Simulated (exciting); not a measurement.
# Core excitons at the N K edge of GaN, part 2 of 3

Aim: the N K absorption edge of GaN with the electron–hole interaction treated explicitly, and what each term of the kernel does.

exciting sodium; X-ray absorption, core-level Bethe-Salpeter equation, exchange and statically screened direct term, Tamm-Dancoff, all-electron LAPW+lo LDA.

So far. Step 3 (A richer basis for the empty states): Against the first ground state the total energy moves by -4 meV an atom and the gap by 0.00 eV.

### Step 4. Screening, kernels and BSE for N atom 2

The absorber has 4 Ga at 1.95 Å (tetrahedral, site symmetry -43m).

Contents of input.xml:

```
<input>
  <title>GaN</title>
  <structure speciespath="." autormt="false" epslat="1.0e-5">
    <crystal>
      <basevect>0.0000000000 4.2584989691 4.2584989691</basevect>
      <basevect>4.2584989691 0.0000000000 4.2584989691</basevect>
      <basevect>4.2584989691 4.2584989691 0.0000000000</basevect>
    </crystal>
    <species speciesfile="Ga.xml" rmt="2.074">
      <atom coord="0.0000000000 0.0000000000 0.0000000000"/>
    </species>
    <species speciesfile="N.xml" rmt="1.504">
      <atom coord="0.2500000000 0.2500000000 0.2500000000"/>
    </species>
  </structure>
  <groundstate do="skip" xctype="LDA_PW" ngridk="6 6 6" rgkmax="7" gmaxvr="14" nempty="8" swidth="0.001" maxscl="100" epsengy="1e-5"/>
  <xs xstype="BSE" ngridk="6 6 6" ngridq="6 6 6" vkloff="0.097 0.273 0.493" rgkmax="7" nempty="15" gqmax="3" lmaxapwwf="5" lmaxemat="2" broad="0.01654" tevout="true">
    <energywindow intv="13.286 14.903" points="439"/>
    <screening screentype="full" nempty="30"/>
    <BSE xas="true" xasspecies="2" xasatom="1" xasedge="K" bsetype="singlet" nstlxas="1 11"/>
    <qpointset>
      <qpoint>0 0 0</qpoint>
    </qpointset>
    <plan>
      <doonly task="xsgeneigvec"/>
      <doonly task="writepmatxs"/>
      <doonly task="scrgeneigvec"/>
      <doonly task="scrwritepmat"/>
      <doonly task="screen"/>
      <doonly task="scrcoulint"/>
      <doonly task="exccoulint"/>
    </plan>
  </xs>
</input>
```

Contents of input.xml for the last start (plan only):

```
  <plan>
    <doonly task="bse"/>
  </plan>
```

The run is started by

```bash
$ OMP_NUM_THREADS=1 mpirun -n 2 exciting
$ OMP_NUM_THREADS=2 exciting
```

Numbers of over 12 decimals in the logs are rounded to 6 here.

The log of the run:

```text
| EXCITING SODIUM started for task xsgeneigvec ( 301)                          =
One-shot GS runs for BSE calculations
One-shot GS runs for k+qmt/2 grids
Info(xsgeneigvec): Generating eigenvectors for Q-point      1
Info(xsgeneigvec): Generation of eigenvectors finished
| EXCITING SODIUM started for task writepmatxs ( 320)                          =
Info(writepmatxs): Momentum matrix elements finished
| EXCITING SODIUM started for task scrgeneigvec ( 401)                         =
One-shot GS runs for BSE calculations
One-shot GS runs for k+qmt/2 grids
Info(xsgeneigvec): Generating eigenvectors for Q-point      1
Using screening GS parameters.
Info(xsgeneigvec): Generation of eigenvectors finished
| EXCITING SODIUM started for task scrwritepmat ( 420)                         =
Info(writepmatxs): Momentum matrix elements finished
Info(scrwritepmat): Momentum matrix elements for screening finished
| EXCITING SODIUM started for task screen ( 430)                               =
Info(screenlauncher): Calculating screening for unshifted q-grid.
Info(screenlauncher): Number of q points:      22
Info(screenlauncher): lowest (partially)  unoccupied state:     10
Info(screenlauncher): highest (partially) occupied state  :      9
Info(screenlauncher): number of occupied states considered:    9
Info(screenlauncher): number of unoccupied states considered:   31
Info(screenlauncher): Starting loop over q-points
Info(screenlauncher): Screening for unshifted q-grid finished
Info(screenlauncher): Screening finished
| EXCITING SODIUM started for task scrcoulint ( 440)                           =
Info(scrcoulintlauncher): Setting up screened Coulomb interaction matrix W.
Info(scrcoulintlauncher): Using momentum transfer vectors from list :   1 to  1
Info(scrcoulintlauncher): Calculating screened Coulomb interaction matrix W
Info(scrcoulintlauncher): Momentum transfer list index: iqmt=  1
Info(scrcoulintlauncher): Momentum transfer: vqmtl=   0.000   0.000   0.000
Info(scrcoulintlauncher): Calculating RR block of W
Info(scrcoulint): Inspecting occupations...
Info(setranges_modxs): Number of non-reduced k-points:      216
Info(setranges_modxs): Number of states considered:       25
Info(setranges_modxs): Number of (partially) occupied states:        2
Info(setranges_modxs): Highest (partially) occupied states:        9
Info(setranges_modxs): Number of (partially) unoccupied states:       16
Info(setranges_modxs): Lowest (partially) unoccupied states:       10
Info(scrcoulint): Selecting transitions...
Info(select_transitions): Inspecting transitions in the  band interval:
  lowest occupied state:   1
  highest occupied state:   2
  lowest unoccupied state:  10
  highest unoccupied state:  20
  Opening gap with a scissor of:      0.000/H      0.000/eV
Info(select_transitions): Number of participating transitions:    4752
Info(scrcoulint): Size of file SCCLI will be about     0.169024 GB
Info(scrcoulint): Using q-grid
Info(scrcoulint): Number of reduced q-points:     22
Info(scrcoulint): Number of non-reduced q-points:    216
Info(scrcoulint): Calculating W(G1,G2,qr) fourier coefficients
Info(scrcoulint): Calculating W matrix elements
Info(scrcoulintlauncher): Screened coulomb interaction finished for iqmt=   1
| EXCITING SODIUM started for task exccoulint ( 441)                           =
Info(exccoulintlauncher): Setting up exchange interaction matrix V.
Info(exccoulintlauncher): Using momentum transfer vectors from list :   1 to  1
Info(exccoulintlauncher):Calculating exchange interaction matrix V
Info(exccoulintlauncher): Momentum transfer list index: iqmt=  1
Info(exccoulintlauncher): Momentum transfer: vqmtl=   0.000   0.000   0.000
Info(exccoulintlauncher): Calculating RR block of V
Info(exccoulint): Inspecting occupations...
Info(setranges_modxs): Number of non-reduced k-points:      216
Info(setranges_modxs): Number of states considered:       25
Info(setranges_modxs): Number of (partially) occupied states:        2
Info(setranges_modxs): Highest (partially) occupied states:        9
Info(setranges_modxs): Number of (partially) unoccupied states:       16
Info(setranges_modxs): Lowest (partially) unoccupied states:       10
Info(exccoulint): Selecting transitions...
Info(select_transitions): Inspecting transitions in the  band interval:
  lowest occupied state:   1
  highest occupied state:   2
  lowest unoccupied state:  10
  highest unoccupied state:  20
  Opening gap with a scissor of:      0.000/H      0.000/eV
Info(select_transitions): Number of participating transitions:    4752
Info(exccoulint): Size of file EXCLI will be about     0.169024 GB
Info(exccoulint): Generating plane wave matrix elements for momentum transfer iqmt=   1
  Timing (in seconds)	   :     276.629
Info(exccoulint): Generating V matrix elements
Info(exccoulint): Zeroing Coulomb potential at G+qmt index:  1
Info(exccoulintlauncher): Exchange interaction finished for iqmt=   1
| EXCITING SODIUM started for task bse ( 445)                                  =
Info(bselauncher): Init time:    0.556160
Info(bselauncher): Setting up and diagonalizing BSE Hamiltonian.
Info(bselauncher): Using momentum transfer vectors from list :   1 to  1
Info(bselauncher): Distributing qmt-points over   1 processes.
Info(bselauncher): BSE type: singlet
Info(bselauncher): Momentum transfer list index: iqmt=  1
Info(bselauncher): Momentum transfer: vqmtl=   0.000   0.000   0.000
Info(bse): Inspecting occupations...
Info(setranges_modxs): Number of non-reduced k-points:      216
Info(setranges_modxs): Number of states considered:       25
Info(setranges_modxs): Number of (partially) occupied states:        2
Info(setranges_modxs): Highest (partially) occupied states:        9
Info(setranges_modxs): Number of (partially) unoccupied states:       16
Info(setranges_modxs): Lowest (partially) unoccupied states:       10
Info(select_transitions): Inspecting transitions in the  band interval:
  lowest occupied state:   1
  highest occupied state:   2
  lowest unoccupied state:  10
  highest unoccupied state:  20
  Opening gap with a scissor of:      0.000/H      0.000/eV
Info(select_transitions): Number of participating transitions:    4752
Info(bse): Selecting transitions...
Info(bse):bsegap (eV):   374.074950
Info(bse): Assembling BSE matrix
  RR/RA blocks of global BSE-Hamiltonian:
  Size of the Hamiltonian:    4752
  Number of k-points:     216
  Distributing matrix to   1 processes
  Local matrix shape   4752 x  4752
Info(bse): max local RAM needed for BSE matrices ~     0.336491 GB
Info(setup_bse_block): Setting up RR part of hamiltonian
Info(setup_bse_block): Singlet spin state
Info(bse): Diagonalizing RR Hamiltonian (TDA)
Info(bse): Invoking Lapack routine ZHEEVR
      4752 eigen solutions found in the interval:
         i1=       1 i2=    4752
Info(bse): Writing excition energies and oscillator strengths to text file.
Info(makespectrum_dist): Making spectrum using formula for coupling with time reversed AR basis.
Info(makespectrum_dist): Using formalism for vanishing momentum transfer.
Info(writederived): Writing quantities derived from the macroscopic dielectric function.
Info(bselauncher): Spectrum finished for iqmt=  1
Info(bselauncher): All done for BSE type singlet
```

The job ended after 24 min (2 MPI ranks of Arm Neoverse V1, shared host).

Wall time by task: xsgeneigvec 11 s, writepmatxs 14 s, scrgeneigvec 8.8 s, scrwritepmat 2.8 s, screen 4.3 min, scrcoulint 13 min, exccoulint 4.6 min, bse 87 s.

The N K spectrum of N atom 2 (energy from the Kohn–Sham onset, core level to the lowest empty state found on the meshes used, 373.54 eV; the ground-state mesh sets it, and the shifted mesh has its lowest transition 0.54 eV above it; Im ε scaled to the maximum of the singlet run; cut below the end of the band set):

```csv
E (eV),Im ε
-2.0,0.03
-1.0,0.05
0.0,0.12
1.0,0.42
2.0,1.00
3.0,0.81
4.0,0.73
5.0,0.56
6.0,0.31
7.0,0.48
8.0,0.35
9.0,0.27
10.0,0.20
11.0,0.15
12.0,0.12
13.0,0.09
14.0,0.06
15.0,0.06
16.0,0.10
17.0,0.12
18.0,0.09
```

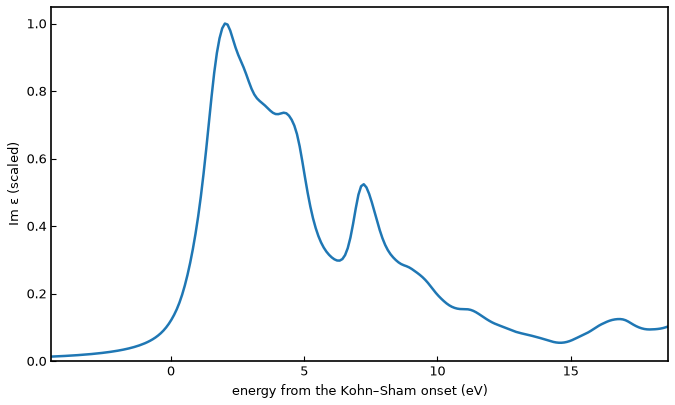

The N K edge of N atom 2.

Maxima (height): 2.0 eV (1.00) and 7.2 eV (0.52).

The Hamiltonian has 4752 rows. The lowest groups of eigenvalues and the brightest ones, on the scale above (the program counts from the shifted mesh's onset, 0.54 eV higher). Core spinors bring spin-forbidden partners, so dark means forbidden by spin or by symmetry, and the shifted mesh splits states that symmetry would keep together:

```csv
energy (eV),states within 10 meV,relative strength
0.106,2,0.039
0.537,2,0.10
0.777,2,0.16
0.931,2,0.19
1.091,2,0.20
1.243,2,0.18
1.343,1,0.41
1.624,3,1.00
1.902,2,0.33
1.934,1,0.49
2.019,1,0.58
4.703,2,0.42
7.091,2,0.91
```

### Step 5. Independent particles

input.xml: that of step 4 with these lines changed.

```diff
@@ -19,3 +19,3 @@
     <screening screentype="full" nempty="30"/>
-    <BSE xas="true" xasspecies="2" xasatom="1" xasedge="K" bsetype="singlet" nstlxas="1 11"/>
+    <BSE xas="true" xasspecies="2" xasatom="1" xasedge="K" bsetype="IP" nstlxas="1 11"/>
     <qpointset>
@@ -24,9 +24,3 @@
     <plan>
-      <doonly task="xsgeneigvec"/>
-      <doonly task="writepmatxs"/>
-      <doonly task="scrgeneigvec"/>
-      <doonly task="scrwritepmat"/>
-      <doonly task="screen"/>
-      <doonly task="scrcoulint"/>
-      <doonly task="exccoulint"/>
+      <doonly task="bse"/>
     </plan>
```

The run is started by

```bash
$ OMP_NUM_THREADS=2 exciting
```

The log of the run:

```text
| EXCITING SODIUM started for task bse ( 445)                                  =
Info(bselauncher): Init time:    0.555434
Info(bselauncher): Setting up and diagonalizing BSE Hamiltonian.
Info(bselauncher): Using momentum transfer vectors from list :   1 to  1
Info(bselauncher): Distributing qmt-points over   1 processes.
Info(bselauncher): BSE type: IP
Info(bselauncher): Momentum transfer list index: iqmt=  1
Info(bselauncher): Momentum transfer: vqmtl=   0.000   0.000   0.000
Info(bse): Inspecting occupations...
Info(setranges_modxs): Number of non-reduced k-points:      216
[...]
highest unoccupied state:  20
  Opening gap with a scissor of:      0.000/H      0.000/eV
Info(select_transitions): Number of participating transitions:    4752
Info(bse): Selecting transitions...
Info(bse):bsegap (eV):   374.074950
Info(bse): IP requested, nothing much to do
Info(bse): Writing excition energies and oscillator strengths to text file.
Info(makespectrum_dist): Making spectrum using formula for coupling with time reversed AR basis.
Info(makespectrum_dist): Using formalism for vanishing momentum transfer.
Info(writederived): Writing quantities derived from the macroscopic dielectric function.
Info(bselauncher): Spectrum finished for iqmt=  1
Info(bselauncher): All done for BSE type IP
```

It took 1.5 s on 2 threads.

Maxima (height): 5.8 eV (0.79), 8.3 eV (0.63), 9.7 eV (0.55) and 17.5 eV (0.15). The spectrum differs from the singlet run by 75 % r.m.s. Moving the earlier curve by +3.6 eV leaves 38 %. The highest maximum lies at 5.8 eV (0.79), against 2.0 eV (1.00).

### Step 6. Exchange alone

input.xml: that of step 5 with these lines changed.

```diff
@@ -19,3 +19,3 @@
     <screening screentype="full" nempty="30"/>
-    <BSE xas="true" xasspecies="2" xasatom="1" xasedge="K" bsetype="IP" nstlxas="1 11"/>
+    <BSE xas="true" xasspecies="2" xasatom="1" xasedge="K" bsetype="RPA" nstlxas="1 11"/>
     <qpointset>
```

The run is started by

```bash
$ OMP_NUM_THREADS=2 exciting
```

The log of the run:

```text
| EXCITING SODIUM started for task bse ( 445)                                  =
Info(bselauncher): Init time:    0.557056
Info(bselauncher): Setting up and diagonalizing BSE Hamiltonian.
Info(bselauncher): Using momentum transfer vectors from list :   1 to  1
Info(bselauncher): Distributing qmt-points over   1 processes.
Info(bselauncher): BSE type: RPA
Info(bselauncher): Momentum transfer list index: iqmt=  1
Info(bselauncher): Momentum transfer: vqmtl=   0.000   0.000   0.000
Info(bse): Inspecting occupations...
Info(setranges_modxs): Number of non-reduced k-points:      216
[...]
Info(setup_bse_block): Setting up RR part of hamiltonian
Info(setup_bse_block): Using RPA approximation
Info(bse): Diagonalizing RR Hamiltonian (TDA)
Info(bse): Invoking Lapack routine ZHEEVR
      4752 eigen solutions found in the interval:
         i1=       1 i2=    4752
Info(bse): Writing excition energies and oscillator strengths to text file.
Info(makespectrum_dist): Making spectrum using formula for coupling with time reversed AR basis.
Info(makespectrum_dist): Using formalism for vanishing momentum transfer.
Info(writederived): Writing quantities derived from the macroscopic dielectric function.
Info(bselauncher): Spectrum finished for iqmt=  1
Info(bselauncher): All done for BSE type RPA
```

Run time: 87 s. Hardware: 2 threads.

Maxima (height): 5.8 eV (0.76), 8.3 eV (0.62), 9.9 eV (0.57) and 17.5 eV (0.16). The spectrum differs from the independent-particle run by 5 % r.m.s. The highest maximum lies at 5.8 eV (0.76), against 5.8 eV (0.79).

### Step 7. Direct term alone

input.xml: that of step 6 with these lines changed.

```diff
@@ -19,3 +19,3 @@
     <screening screentype="full" nempty="30"/>
-    <BSE xas="true" xasspecies="2" xasatom="1" xasedge="K" bsetype="RPA" nstlxas="1 11"/>
+    <BSE xas="true" xasspecies="2" xasatom="1" xasedge="K" bsetype="triplet" nstlxas="1 11"/>
     <qpointset>
```

The run is started by

```bash
$ OMP_NUM_THREADS=2 exciting
```

The log of the run:

```text
| EXCITING SODIUM started for task bse ( 445)                                  =
Info(bselauncher): Init time:    0.557227
Info(bselauncher): Setting up and diagonalizing BSE Hamiltonian.
Info(bselauncher): Using momentum transfer vectors from list :   1 to  1
Info(bselauncher): Distributing qmt-points over   1 processes.
Info(bselauncher): BSE type: triplet
Info(bselauncher): Momentum transfer list index: iqmt=  1
Info(bselauncher): Momentum transfer: vqmtl=   0.000   0.000   0.000
Info(bse): Inspecting occupations...
[...]
Info(setup_bse_block): Setting up RR part of hamiltonian
Info(setup_bse_block): Triplet spin state
Info(bse): Diagonalizing RR Hamiltonian (TDA)
Info(bse): Invoking Lapack routine ZHEEVR
      4752 eigen solutions found in the interval:
         i1=       1 i2=    4752
Info(bse): Writing excition energies and oscillator strengths to text file.
Info(makespectrum_dist): Making spectrum using formula for coupling with time reversed AR basis.
Info(makespectrum_dist): Using formalism for vanishing momentum transfer.
Info(writederived): Writing quantities derived from the macroscopic dielectric function.
Info(bselauncher): Spectrum finished for iqmt=  1
Info(bselauncher): All done for BSE type triplet
```

The job ended after 90 s (2 threads).

Maxima (height): 1.9 eV (1.09) and 7.2 eV (0.50). The spectrum differs from the singlet run by 8 % r.m.s. The highest maximum lies at 1.9 eV (1.09), against 2.0 eV (1.00).

[end of part 2 of 3]

[Banner, clock and machine lines of the logs are left out without a mark of their own.]

[Logs are printed without paths, hosts, clocks, repeated set-up lines and the standing remarks that a program may print on its own settings, such as how far it seeks lower states.]

[Hosts, paths, dates, database ids (printed as entryN), source tags and the programs' standing remarks are cut or masked in the printed files.]
